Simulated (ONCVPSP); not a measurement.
Pseudopotential generation, with input and output: Gd

Gadolinium (Gd, Z = 64), core [Kr] 4d10, reference valence 4f7 5s2 5p6 5d1 6s1 6p1, valence charge 18. Computed at this level: ONCV potential, revPBE, scalar-relativistic, made with ONCVPSP 4.0.1.

## Input
```
# ATOM AND REFERENCE CONFIGURATION
# atsym  z   nc   nv     iexc    psfile
  Gd 64.00    9    6  -102130      upf
#
#   n    l    f
    1    0    2.00
    2    0    2.00
    2    1    6.00
    3    0    2.00
    3    1    6.00
    3    2   10.00
    4    0    2.00
    4    1    6.00
    4    2   10.00
    4    3    7.00
    5    0    2.00
    5    1    6.00
    5    2    1.00
    6    0    1.00
    6    1    1.00
#
# PSEUDOPOTENTIAL AND OPTIMIZATION
# lmax
    3
#
#   l,   rc,      ep,       ncon, nbas, qcut
    0    2.35    0.00    4    7    6.10
    1    3.05    0.00    4    9    3.80
    2    2.45    0.00    3    6    3.40
    3    1.35    0.00    3    8   11.60
#
# LOCAL POTENTIAL
# lloc, lpopt,  rc(5),   dvloc0
    4    5    1.00    2.00
#
# VANDERBILT-KLEINMAN-BYLANDER PROJECTORs
# l, nproj, debl
    0    2    3.80
    1    2    3.30
    2    2    2.70
    3    3    2.70
#
# MODEL CORE CHARGE
# icmod, fcfact, rcfact
    0    0.00    0.00
#
# LOG DERIVATIVE ANALYSIS
# epsh1, epsh2, depsh
   -3.00    5.00    0.02
#
# OUTPUT GRID
# rlmax, drl
    6.00    0.01
#
# TEST CONFIGURATIONS
# ncnf
    4
# nvcnf
#   n    l    f
    6
    4    3    7.00
    5    0    2.00
    5    1    6.00
    5    2    1.00
    6    0    2.00
    6    1    0.00
#
    6
    4    3    7.00
    5    0    2.00
    5    1    6.00
    5    2    1.00
    6    0    1.00
    6    1    0.00
#
    6
    4    3    7.00
    5    0    2.00
    5    1    6.00
    5    2    1.00
    6    0    0.00
    6    1    0.00
#
    6
    4    3    8.00
    5    0    2.00
    5    1    6.00
    5    2    1.00
    6    0    0.00
    6    1    0.00
#
```

Launched with:
```bash
oncvpsp.x < Gd.dat > Gd.out
```

## The program's output (extracts)
```
ONCVPSP  (Optimized Norm-Conservinng Vanderbilt PSeudopotential)
scalar-relativistic version 4.0.1

#   n    l    f        energy (Ha)
    1    0    2.00    -1.8414251E+03
    2    0    2.00    -3.0408470E+02
    2    1    6.00    -2.7057176E+02
    3    0    2.00    -6.7452040E+01
    3    1    6.00    -5.7072591E+01
    3    2   10.00    -4.3385286E+01
    4    0    2.00    -1.3626732E+01
    4    1    6.00    -1.0206117E+01
    4    2   10.00    -5.4764411E+00
    4    3    7.00    -3.6638627E-01
    5    0    2.00    -1.8759240E+00
    5    1    6.00    -1.0495243E+00
    5    2    1.00    -1.2848225E-01
    6    0    1.00    -1.7624100E-01
    6    1    1.00    -6.9589984E-02

Reference configufation results
  iterations    34
  all-electron total energy (Ha)   -1.12713101D+04

Begin loop to  construct optimized pseudo wave functions
and semi-local pseudopoentials for all angular momenta

Calculating optimized projector #   1

 for l=   0

    Fraction of norm inside rc  0.975086
    Optimizing pswf for qcut=   6.10 a_B^-1,  ecut=  18.62 Ha
    Residual kinetic energy error=  1.11D-07 Ha

    Energy error per electron        Cutoff
         Ha          eV             Ha
         0.01000     0.27211        7.34
         0.00100     0.02721       10.70
         0.00010     0.00272       13.14
         0.00001     0.00027       15.17

Calculating optimized projector #   2

 for l=   0

    Fraction of norm inside rc  0.091838
    Optimizing pswf for qcut=   6.10 a_B^-1,  ecut=  18.62 Ha
    Residual kinetic energy error=  2.50D-07 Ha

    Energy error per electron        Cutoff
         Ha          eV             Ha
         0.01000     0.27211        4.67
         0.00100     0.02721       10.15
         0.00010     0.00272       13.17
         0.00001     0.00027       15.55

Calculating optimized projector #   1

 for l=   1

    Fraction of norm inside rc  0.985615
    Optimizing pswf for qcut=   3.80 a_B^-1,  ecut=   7.22 Ha
    Residual kinetic energy error=  4.56D-05 Ha

    Energy error per electron        Cutoff
         Ha          eV             Ha
         0.01000     0.27211        4.68
         0.00100     0.02721        5.84
         0.00010     0.00272        7.25
         0.00001     0.00027       18.63

Calculating optimized projector #   2

 for l=   1

    Fraction of norm inside rc  0.082399
    Optimizing pswf for qcut=   3.80 a_B^-1,  ecut=   7.22 Ha
    Residual kinetic energy error=  1.46D-05 Ha

    Energy error per electron        Cutoff
         Ha          eV             Ha
         0.01000     0.27211        3.39
         0.00100     0.02721        5.04
         0.00010     0.00272        6.41
         0.00001     0.00027        7.70

   Wellstate for l =  2  n =  8
     eigenvalue =   2.5715
     asymptotic potential =   3.0715
     half-point radius =  4.9470

Calculating optimized projector #   1

 for l=   2

    Fraction of norm inside rc  0.500655
    Optimizing pswf for qcut=   3.39 a_B^-1,  ecut=   5.76 Ha
    Residual kinetic energy error=  5.16D-03 Ha

    Energy error per electron        Cutoff
         Ha          eV             Ha
         0.01000     0.27211        5.19
         0.00100     0.02721       11.83
         0.00010     0.00272       23.45
         0.00001     0.00027       45.15

Calculating optimized projector #   2

 for l=   2

    Fraction of norm inside rc  0.145068
    Optimizing pswf for qcut=   3.39 a_B^-1,  ecut=   5.76 Ha
    Residual kinetic energy error=  6.85D-02 Ha

    Energy error per electron        Cutoff
         Ha          eV             Ha
         0.01000     0.27211        7.54
         0.00100     0.02721       16.31
         0.00010     0.00272       28.49
         0.00001     0.00027       38.35

   Wellstate for l =  3  n =  6
     eigenvalue =   2.3336
     asymptotic potential =   2.8336
     half-point radius =  3.3883

   Wellstate for l =  3  n =  7
     eigenvalue =   5.0336
     asymptotic potential =   5.5336
     half-point radius =  3.0461

Calculating optimized projector #   1

 for l=   3

    Fraction of norm inside rc  0.867658
    Optimizing pswf for qcut=  11.60 a_B^-1,  ecut=  67.25 Ha
    Residual kinetic energy error=  7.12D-05 Ha

    Energy error per electron        Cutoff
         Ha          eV             Ha
         0.01000     0.27211       53.46
         0.00100     0.02721       60.20
         0.00010     0.00272       65.95
         0.00001     0.00027      206.84

Calculating optimized projector #   2

 for l=   3

    Fraction of norm inside rc  0.075406
    Optimizing pswf for qcut=  11.60 a_B^-1,  ecut=  67.25 Ha
    Residual kinetic energy error=  1.60D-04 Ha

    Energy error per electron        Cutoff
         Ha          eV             Ha
         0.01000     0.27211       52.81
         0.00100     0.02721       61.24
         0.00010     0.00272       71.86
         0.00001     0.00027      199.73

Calculating optimized projector #   3

 for l=   3

    Fraction of norm inside rc  0.101299
    Optimizing pswf for qcut=  11.60 a_B^-1,  ecut=  67.25 Ha
    Residual kinetic energy error=  9.29D-04 Ha

    Energy error per electron        Cutoff
         Ha          eV             Ha
         0.01000     0.27211       58.58
         0.00100     0.02721       67.17
         0.00010     0.00272       99.71
         0.00001     0.00027      202.17

Construct Vanderbilt / Kleinmman-Bylander projectors

B matrix Hermiticity error, ll=   0
   1   2    1.4275E-04

  Orthonormal projector coefficients  1.3673E+01  1.1650E+00

B matrix Hermiticity error, ll=   1
   1   2    4.7365E-05

  Orthonormal projector coefficients  6.5713E+00 -2.0671E+00

B matrix Hermiticity error, ll=   2
   1   2    1.2681E-04

  Orthonormal projector coefficients  5.3404E+00 -3.1426E+00

B matrix Hermiticity error, ll=   3
   1   2   -4.6920E-04
   1   3    7.3579E-04
   2   3    2.0664E-04

  Orthonormal projector coefficients -1.7540E+01 -9.8429E+00 -3.3060E+00

Pseudoatom total energy -106.990378

Diagnostic tests using Vanderbilt-Kleinman-Bylander pseudopotentials
  1 or more projectors used as specified by nproj input data

   l    rcore       rmatch      e in        delta e   norm test  slope test

   0   2.3546771   2.4261702  -1.8759240   0.0000014   1.0001567   1.0001460
   0   2.3546771   2.4261702  -0.1762410   0.0000009   1.0000189   1.0000146

   1   3.0636738   3.1566936  -1.0495243   0.0000002   1.0000950   1.0000890
   1   3.0636738   3.1566936  -0.0695900   0.0000004   1.0000110   1.0000092

   2   2.4553716   2.5299220  -0.1284822  -0.0000442   0.9999681   0.9994943
   2   2.4553716   2.5299220   2.5715178  -0.0000171   1.0000203   1.0000203

   3   1.3580543   1.3992878  -0.3663863  -0.0001403   1.0001329   1.0000193
   3   1.3580543   1.3992878   2.3336137  -0.0003349   1.0005042   1.0005042
   3   1.3580543   1.3992878   5.0336137  -0.0002296   1.0004179   1.0004179

 Testing for bound ghosts
   n   l    E NL Schr. Eq   E Basis Diag.   E Cutoff

       0                       -4.903606     34.48  WARNING - GHOST(-)
   1   0       -1.875923       -1.875902     34.48
   2   0       -0.176240       -0.160316     34.48

       1                       -3.106931     42.43  WARNING - GHOST(-)
   2   1       -1.049524       -1.049518     42.43
   3   1       -0.069590       -0.057454     42.43

   3   2       -0.128526       -0.125240     30.45

   4   3       -0.366527       -0.365386    267.87

 Testing for highly-localized positive-energy ghosts
       l    <radius>/rc     E Basis Diag.   E Cutoff

       2        0.289928        3.196514     30.45  WARNING - GHOST(+)

Test configuration 0

   n   l     f        eae           eps        diff
   1   0  2.0000-1841.42505251
   2   0  2.0000 -304.08470074
   2   1  6.0000 -270.57175942
   3   0  2.0000  -67.45204010
   3   1  6.0000  -57.07259062
   3   2 10.0000  -43.38528633
   4   0  2.0000  -13.62673172
   4   1  6.0000  -10.20611722
   4   2 10.0000   -5.47644107
   4   3  7.0000   -0.36638627   -0.36652656   -1.40D-04
   5   0  2.0000   -1.87592405   -1.87592265    1.40D-06
   5   1  6.0000   -1.04952433   -1.04952408    2.46D-07
   5   2  1.0000   -0.12848225   -0.12852649   -4.42D-05
   6   0  1.0000   -0.17624100   -0.17624006    9.42D-07
   6   1  1.0000   -0.06958998   -0.06958958    4.03D-07

    Total energies and differences
      AE_ref= -1.12713101D+04  AE_tst= -1.12713101D+04  dif=  0.00D+00
      PS_ref= -1.06990378D+02  PS_tst= -1.06990378D+02  dif= -6.96D-13
      PSP excitation error=  6.96D-13

Test configuration 1

   n   l     f        eae           eps        diff
   1   0  2.0000-1841.37705346
   2   0  2.0000 -304.03718687
   2   1  6.0000 -270.52424490
   3   0  2.0000  -67.40462706
   3   1  6.0000  -57.02517697
   3   2 10.0000  -43.33787119
   4   0  2.0000  -13.57917072
   4   1  6.0000  -10.15854586
   4   2 10.0000   -5.42887765
   4   3  7.0000   -0.31885521   -0.31831606    5.39D-04
   5   0  2.0000   -1.82780959   -1.82771741    9.22D-05
   5   1  6.0000   -1.00187916   -1.00196630   -8.71D-05
   5   2  1.0000   -0.09150194   -0.09157298   -7.10D-05
   6   0  2.0000   -0.14997328   -0.14991465    5.86D-05

    Total energies and differences
      AE_ref= -1.12713101D+04  AE_tst= -1.12714144D+04  dif= -1.04D-01
      PS_ref= -1.06990378D+02  PS_tst= -1.07094593D+02  dif= -1.04D-01
      PSP excitation error= -1.47D-05

Test configuration 2

   n   l     f        eae           eps        diff
   1   0  2.0000-1841.61020794
   2   0  2.0000 -304.26918383
   2   1  6.0000 -270.75631045
   3   0  2.0000  -67.63631270
   3   1  6.0000  -57.25687089
   3   2 10.0000  -43.56955164
   4   0  2.0000  -13.81092211
   4   1  6.0000  -10.39030371
   4   2 10.0000   -5.66058941
   4   3  7.0000   -0.55040395   -0.55108088   -6.77D-04
   5   0  2.0000   -2.05961242   -2.05997686   -3.64D-04
   5   1  6.0000   -1.23357349   -1.23376202   -1.89D-04
   5   2  1.0000   -0.30593640   -0.30597605   -3.96D-05
   6   0  1.0000   -0.33673012   -0.33676736   -3.72D-05

    Total energies and differences
      AE_ref= -1.12713101D+04  AE_tst= -1.12711729D+04  dif=  1.37D-01
      PS_ref= -1.06990378D+02  PS_tst= -1.06853095D+02  dif=  1.37D-01
      PSP excitation error= -4.87D-05

Test configuration 3

   n   l     f        eae           eps        diff
   1   0  2.0000-1841.88551623
   2   0  2.0000 -304.54279580
   2   1  6.0000 -271.03003893
   3   0  2.0000  -67.90903554
   3   1  6.0000  -57.52961168
   3   2 10.0000  -43.84233381
   4   0  2.0000  -14.08380847
   4   1  6.0000  -10.66324288
   4   2 10.0000   -5.93353393
   4   3  7.0000   -0.82288386   -0.82543596   -2.55D-03
   5   0  2.0000   -2.33231733   -2.33340775   -1.09D-03
   5   1  6.0000   -1.50448682   -1.50491627   -4.29D-04
   5   2  1.0000   -0.55427040   -0.55464495   -3.75D-04

    Total energies and differences
      AE_ref= -1.12713101D+04  AE_tst= -1.12707335D+04  dif=  5.77D-01
      PS_ref= -1.06990378D+02  PS_tst= -1.06413254D+02  dif=  5.77D-01
      PSP excitation error= -4.41D-04

Test configuration 4

   n   l     f        eae           eps        diff
   1   0  2.0000-1841.31522508
   2   0  2.0000 -303.95301897
   2   1  6.0000 -270.44313384
   3   0  2.0000  -67.29121010
   3   1  6.0000  -56.91235852
   3   2 10.0000  -43.22766578
   4   0  2.0000  -13.47947509
   4   1  6.0000  -10.06423373
   4   2 10.0000   -5.34346689
   4   3  8.0000   -0.27213755   -0.27832644   -6.19D-03
   5   0  2.0000   -1.85783143   -1.84154482    1.63D-02
   5   1  6.0000   -1.06183616   -1.05905364    2.78D-03
   5   2  1.0000   -0.21428153   -0.21565268   -1.37D-03

    Total energies and differences
      AE_ref= -1.12713101D+04  AE_tst= -1.12712699D+04  dif=  4.03D-02
      PS_ref= -1.06990378D+02  PS_tst= -1.06953371D+02  dif=  3.70D-02
      PSP excitation error=  3.27D-03
```

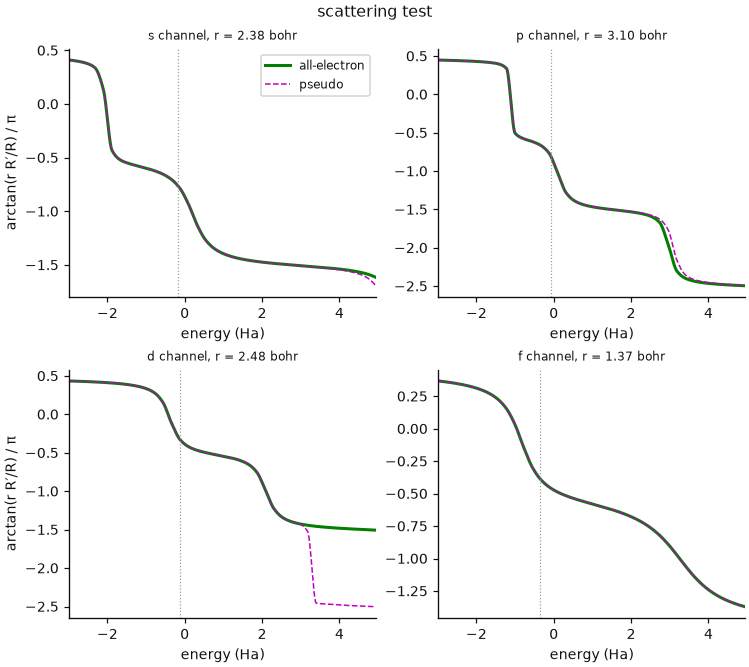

Figure 1. Unwrapped phase arctan(r R′/R) in units of π against energy, all-electron (solid) and pseudo (dashed); the pseudo phase is matched to the all-electron one at the reference energy. Here R(r) is the radial function. A near-vertical step is a level narrower than the spacing of the points behind the curves. The dotted line marks the reference energy of the channel.

- First channel to depart above its reference energy: the p channel: its phase error passes 0.05 rad 2.6 Ha above its reference energy, against 3.3 Ha for d.
- Range over which the phases agree within 0.05 rad: s: up to about 4.4 Ha; p: up to about 2.5 Ha; d: up to about 3.2 Ha; f: over the whole range drawn.
- Ghost states: Going away from the reference energies, the phases part by more than π/2 in: d at about 3.3 Ha (above its reference energy, pseudo phase lower, at the flagged ghost). Such a step is either a state that only one of the two atoms has or an ordinary level shifted in energy. The separate test gives: GHOST(-) flagged for s at -133.4 eV, p at -84.5 eV; GHOST(+) flagged for d at 87.0 eV. The bound ghosts lie below the range of the plot.

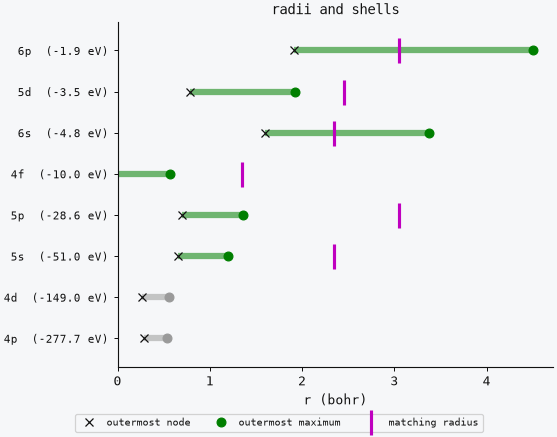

Figure 2. Outer shells of the all-electron reference atom: each bar runs from the outermost node (or the nucleus) to the outermost maximum of u(r); the tick is the radius chosen for the pseudo-wave. Shells without a tick have no pseudo-wave of their own. Levels, nodes and maxima are from ld1.x, scalar-relativistic.

- Radii against the shells: 5s: 2.35 bohr, outside the maximum; 5p: 3.05 bohr, outside the maximum; 4f: 1.35 bohr, outside the maximum; 6s: 2.35 bohr, between node and maximum; 5d: 2.45 bohr, outside the maximum; 6p: 3.05 bohr, between node and maximum.

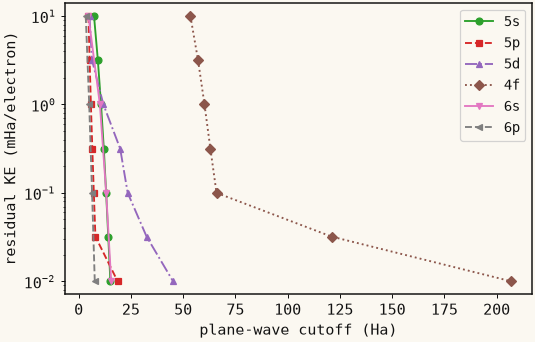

Figure 3. Residual kinetic energy of the pseudo-waves (the first of each channel, and further valence shells) beyond the plane-wave cutoff, as the generator prints it.

- Cutoffs for 1 mHa per electron: 4f: 60 Ha; 5d: 12 Ha; 5s: 11 Ha; 6s: 10 Ha; 5p: 5.8 Ha; 6p: 5.0 Ha.
- Hardest wave at 1 mHa per electron: 4f, with rc = 1.35 bohr and qcut = 11.6 1/bohr. The optimisation minimises, but can't always remove, the kinetic energy above qcut²/2 = 67.3 Ha, and a larger rc would as a rule soften the wave at some cost in transferability.
- Cutoffs for the occupied states: 60 Ha for 1 mHa and 66 Ha for 0.1 mHa per electron. The first is set by 4f. The potential isn't sound: its ghost test gives GHOST(-) flagged for s at -133.4 eV, p at -84.5 eV; GHOST(+) flagged for d at 87.0 eV.

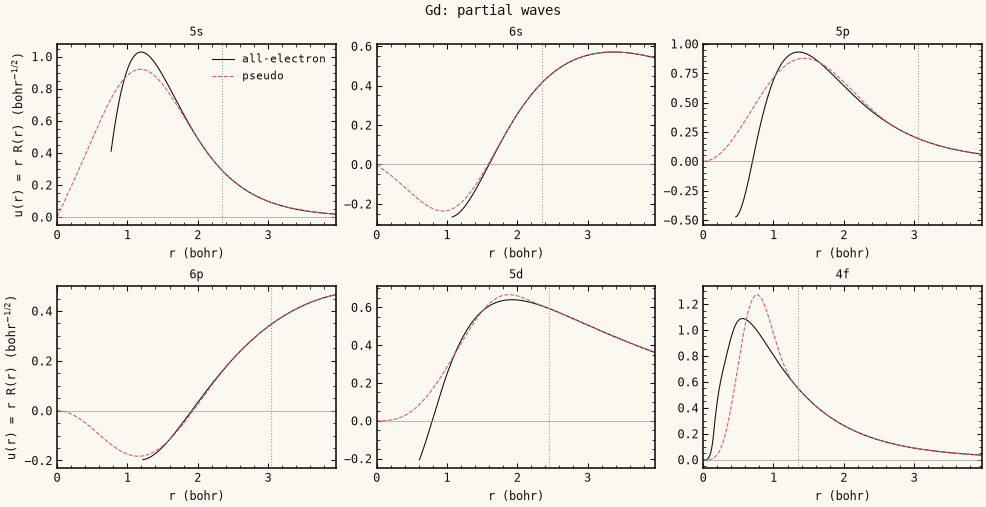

Figure 4. All-electron valence functions (solid) with their pseudo partners (dashed). Dotted lines mark the matching radii. The innermost oscillations of some all-electron curves aren't drawn. Pseudo-waves: 5s has no node; 6s has a node at about 1.6 bohr; 5p has no node; 6p has a node at about 1.9 bohr; 5d has no node; 4f has no node. A node in 6s and 6p is expected, since a lower shell of the same l is also in the valence and the two must stay orthogonal.

## Results in brief

- outcome: generated, with a ghost state
- cutoffs needed: 60 Ha and 66 Ha (the cutoffs at which the residual kinetic energy of the hardest occupied pseudo-wave falls to 1 and 0.1 mHa per electron)
- ghost test: GHOST(-) flagged for s at -133.4 eV, p at -84.5 eV; GHOST(+) flagged for d at 87.0 eV
- largest excitation error: +89 meV (all-electron minus pseudo) for 4f8 5s2 5p6 5d1 6s0 6p0, out of 4 test configurations
- clearest signs, in the scattering phases, of states that the all-electron atom lacks: d near 3.2 Ha
- range over which the phases arctan(r R′/R) at the test radius agree within 0.05 rad (a looser test near the poles than one of phase shifts): s: up to about 4.4 Ha; p: up to about 2.5 Ha; d: up to about 3.2 Ha; f: over the whole range computed
- hardware: 1 CPU thread, shared host
- wall time: 6.4 s

## Notes

The potential has a bound ghost state, so it can't be used as it stands.
